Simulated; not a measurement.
# C₃H₅ClSi: geometry optimisation

The task: find the minimum of C₃H₅ClSi nearest to the start.

The runs use an electronic-structure code; RKS PBE0-D4/def2-SVP.

## 1. Where the work starts

SMILES `ClC1=CC[SiH2]1`, 10 atoms, charge 0, spin multiplicity 1.

Atoms are counted from 1 here; the program's logs count them from 0.

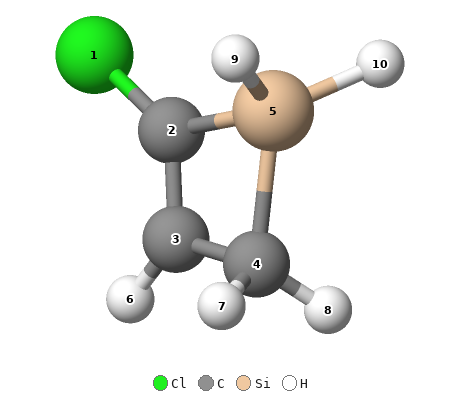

As it starts; chlorine green, carbon grey, silicon light orange, hydrogen white; atoms are numbered from 1 in the order of the file.

Geometry (Å):

```xyz
10
charge 0, multiplicity 1
Cl   -0.33755    0.20443    2.92962
C    -0.13577    0.07760    1.22126
C     0.04463   -1.04908    0.47668
C     0.16840   -0.60189   -0.97593
Si   -0.05999    1.18561   -0.30103
H     0.09377   -2.09257    0.84207
H     1.14908   -0.83442   -1.44286
H    -0.63337   -0.98682   -1.64136
H     1.10929    2.12614   -0.41677
H    -1.31530    1.91989   -0.68867
```

## 2. Relaxation

input.yaml

```yaml
crystal:
  periodic: [false, false, false]
  atoms:
    - { symbol: Cl, position_ang: [-0.337546, 0.20443, 2.929623] }
    - { symbol: C, position_ang: [-0.135767, 0.0776, 1.22126] }
    - { symbol: C, position_ang: [0.044631, -1.049079, 0.476675] }
    - { symbol: C, position_ang: [0.168405, -0.601886, -0.975932] }
    - { symbol: Si, position_ang: [-0.05999, 1.185613, -0.30103] }
    - { symbol: H, position_ang: [0.093775, -2.092571, 0.84207] }
    - { symbol: H, position_ang: [1.149077, -0.834417, -1.442862] }
    - { symbol: H, position_ang: [-0.633373, -0.986822, -1.641362] }
    - { symbol: H, position_ang: [1.109292, 2.126142, -0.416772] }
    - { symbol: H, position_ang: [-1.315305, 1.919888, -0.68867] }
basis:
  gaussian: { orbitals: def2-SVP }
hamiltonian:
  xc: pbe0
  dispersion: d4
output:
  forces: true
relax:
  f_tol: 0.003
  max_steps: 120
```

The run is started by

```sh
$ dft run input.yaml --threads 1 --pin off --max-ram 2560MiB --backend cpu --events-out ev --progress --plain --runs-dir out
```

The log of the run:

```text
Warning: RAYON_NUM_THREADS=1 ignored (pool sized by the plan → 1); use --threads N
The last accepted step is kept in <dir> (removed where the run ends without a failure and the disk answers)
Engine: dft, x86_64-unknown-linux-gnu
Functional definition: PBE0
  parameter a = 0.25
  parameter kappa = 0.804
  parameter beta = 0.06672455060314922
  exchange = (1 - a)*pbe_x(kappa = kappa, mu = beta*pi^2/3) + a*exact_x
  correlation = pbe_c(beta = beta)
1118 factors; integrals over basis functions are off by at most 3.8e-4 eV
mean field evaluation 1: about -23565.6285 eV, gradient 4.7e1 eV
mean field evaluation 2: about -23558.6977 eV, gradient 6.8e1 eV
mean field evaluation 4: about -23571.4377 eV, gradient 6.1e0 eV
mean field evaluation 8: about -23571.5494 eV, gradient 3.5e-2 eV
mean field evaluation 16: about -23571.5494 eV, gradient 3.7e-5 eV
mean field -23571.54942762 eV, -866.2384640948 hartree, gradient 3.7e-5 eV, S^2 0.000000; 0 other end points of the search recorded, 0 dependent functions left out
the calculation of the forces begins
reference -23571.54945411 eV, -866.2384650684 hartree; 27, 27 occupied and 76, 76 virtual orbitals, 1118 factors
relax step   1: F+E_penalty+E_count = -23571.76351496 eV  Δ(F+E_penalty+E_count) = +0.000e0 eV  max|allowed force component| = 4.030e-1 eV/Å  Δτ_max = 0.0000 Å  (26 SCF iters, accepted)
these checks for a lower state are left out or cut short: starts, cluster_reference, orbital_swaps, neighbouring_geometries, increment
1118 factors; integrals over basis functions are off by at most 3.7e-4 eV
mean field -23571.56445914 eV, -866.2390164932 hartree, gradient 1.4e-5 eV, S^2 0.000000; 0 other end points of the search recorded, 0 dependent functions left out
the calculation of the forces begins
reference -23571.56448552 eV, -866.2390174624 hartree; 27, 27 occupied and 76, 76 virtual orbitals, 1118 factors
relax step   2: F+E_penalty+E_count = -23571.77874531 eV  Δ(F+E_penalty+E_count) = -1.523e-2 eV  max|allowed force component| = 1.520e-1 eV/Å  Δτ_max = 0.0146 Å  (31 SCF iters, accepted)
these checks for a lower state are left out or cut short: starts, cluster_reference, orbital_swaps, neighbouring_geometries, increment
1118 factors; integrals over basis functions are off by at most 3.7e-4 eV
mean field -23571.56627218 eV, -866.2390831211 hartree, gradient 2.2e-5 eV, S^2 0.000000; 0 other end points of the search recorded, 0 dependent functions left out
the calculation of the forces begins
reference -23571.56629851 eV, -866.2390840887 hartree; 27, 27 occupied and 76, 76 virtual orbitals, 1118 factors
relax step   3: F+E_penalty+E_count = -23571.78051588 eV  Δ(F+E_penalty+E_count) = -1.771e-3 eV  max|allowed force component| = 5.704e-2 eV/Å  Δτ_max = 0.0066 Å  (24 SCF iters, accepted)
these checks for a lower state are left out or cut short: starts, cluster_reference, orbital_swaps, neighbouring_geometries, increment
1118 factors; integrals over basis functions are off by at most 3.7e-4 eV
mean field evaluation 32: about -23571.5663 eV, gradient 3.3e-5 eV
mean field -23571.56633931 eV, -866.2390855880 hartree, gradient 8.8e-5 eV, S^2 0.000000; 0 other end points of the search recorded, 0 dependent functions left out
the calculation of the forces begins
reference -23571.56636563 eV, -866.2390865555 hartree; 27, 27 occupied and 76, 76 virtual orbitals, 1118 factors
relax step   4: F+E_penalty+E_count = -23571.78057261 eV  Δ(F+E_penalty+E_count) = -5.673e-5 eV  max|allowed force component| = 1.710e-2 eV/Å  Δτ_max = 0.0009 Å  (21 SCF iters, accepted)
these checks for a lower state are left out or cut short: starts, cluster_reference, orbital_swaps, neighbouring_geometries, increment
1118 factors; integrals over basis functions are off by at most 3.7e-4 eV
mean field -23571.56636463 eV, -866.2390865186 hartree, gradient 4.5e-5 eV, S^2 0.000000; 0 other end points of the search recorded, 0 dependent functions left out
the calculation of the forces begins
reference -23571.56639096 eV, -866.2390874862 hartree; 27, 27 occupied and 76, 76 virtual orbitals, 1118 factors
relax step   5: F+E_penalty+E_count = -23571.78056066 eV  Δ(F+E_penalty+E_count) = +1.195e-5 eV  max|allowed force component| = 1.521e-2 eV/Å  Δτ_max = 0.0010 Å  (21 SCF iters, rejected (line search))
these checks for a lower state are left out or cut short: starts, cluster_reference, orbital_swaps, neighbouring_geometries, increment
1118 factors; integrals over basis functions are off by at most 3.7e-4 eV
mean field -23571.56635493 eV, -866.2390861620 hartree, gradient 3.2e-5 eV, S^2 0.000000; 0 other end points of the search recorded, 0 dependent functions left out
the calculation of the forces begins
reference -23571.56638125 eV, -866.2390871295 hartree; 27, 27 occupied and 76, 76 virtual orbitals, 1118 factors
relax step   6: F+E_penalty+E_count = -23571.78057665 eV  Δ(F+E_penalty+E_count) = -4.041e-6 eV  max|allowed force component| = 8.562e-4 eV/Å  Δτ_max = 0.0004 Å  (20 SCF iters, accepted)
1118 factors; integrals over basis functions are off by at most 3.7e-4 eV
mean field -23571.56635493 eV, -866.2390861620 hartree, gradient 3.2e-5 eV, S^2 0.000000; 1 other end points of the search recorded, 0 dependent functions left out
the calculation of the forces begins
reference -23571.56638125 eV, -866.2390871295 hartree; 27, 27 occupied and 76, 76 virtual orbitals, 1118 factors
Total energy: -23571.78060298 eV, -866.2469596327 hartree
Atom 0 at    -0.334369     0.196796     2.910303 Å, force    -0.000221    -0.000342     0.000238 eV/Å
Atom 1 at    -0.134529     0.077849     1.213215 Å, force     0.000182     0.000539     0.000006 eV/Å
Atom 2 at     0.043684    -1.037606     0.474075 Å, force     0.000030    -0.000062     0.000055 eV/Å
Atom 3 at     0.167604    -0.595999    -0.972323 Å, force    -0.000856    -0.000127    -0.000009 eV/Å
Atom 4 at    -0.059265     1.177017    -0.300010 Å, force     0.000698     0.000085    -0.000154 eV/Å
Atom 5 at     0.091691    -2.072819     0.838001 Å, force     0.000073     0.000041    -0.000090 eV/Å
Atom 6 at     1.141592    -0.830703    -1.432160 Å, force     0.000032     0.000167     0.000108 eV/Å
Atom 7 at    -0.628520    -0.981970    -1.629897 Å, force     0.000119    -0.000246    -0.000139 eV/Å
Atom 8 at     1.100965     2.110891    -0.414429 Å, force    -0.000044     0.000175    -0.000037 eV/Å
Atom 9 at    -1.305654     1.905441    -0.683775 Å, force    -0.000014    -0.000231     0.000022 eV/Å
Dipole moment:     0.044453    -0.085238    -0.332673 e Å
```

Wall time 18 s (1 thread of Intel Xeon 6975P-C (Granite Rapids), shared host); peak memory 0.24 GiB.

Step by step:

| step | energy from step 1 (eV) | largest force component (eV/Å) |
| --- | --- | --- |
| 1 | 0.0000 | 0.4030 |
| 2 | -0.0152 | 0.1520 |
| 3 | -0.0170 | 0.0570 |
| 4 | -0.0171 | 0.0171 |
| 5 | -0.0170 | 0.0152 |
| 6 | -0.0171 | 0.0009 |

Distances of close pairs at the start and the end, largest changes first:

| bond | before (Å) | after (Å) | change (Å) |
| --- | --- | --- | --- |
| C4–Si5 | 1.924 | 1.910 | -0.015 |
| C2–C3 | 1.362 | 1.350 | -0.013 |
| C2–Si5 | 1.884 | 1.872 | -0.013 |
| Cl1–C2 | 1.725 | 1.713 | -0.012 |
| Si5–H10 | 1.505 | 1.494 | -0.011 |
| Si5–H9 | 1.505 | 1.494 | -0.011 |
| C4–H8 | 1.111 | 1.102 | -0.008 |
| C4–H7 | 1.111 | 1.102 | -0.008 |

## 3. What came out

```
             quantity      value
        energy gained  0.0171 eV
root mean square move    0.015 Å
        dipole moment     1.66 D
```

What this shows: Bond lengths: Cl1–C2 1.713 Å, C2–C3 1.350 Å, C2–Si5 1.872 Å, C3–C4 1.517 Å, C3–H6 1.098 Å, C4–Si5 1.910 Å, C4–H7 1.102 Å, C4–H8 1.102 Å, Si5–H9 1.494 Å, Si5–H10 1.494 Å. Angles: Cl1–C2–C3 128.0°, Cl1–C2–Si5 139.9°, C3–C2–Si5 92.1°, C2–C3–C4 107.0°, C2–C3–H6 127.1°, C4–C3–H6 125.9°, C3–C4–Si5 85.7°, C3–C4–H7 114.1°, C3–C4–H8 114.1°, Si5–C4–H7 116.7°, Si5–C4–H8 116.7°, H7–C4–H8 108.3°, C2–Si5–C4 75.2°, C2–Si5–H9 117.4°, C2–Si5–H10 117.4°, C4–Si5–H9 117.5°, C4–Si5–H10 117.5°, H9–Si5–H10 108.9°. No frequencies were computed here.
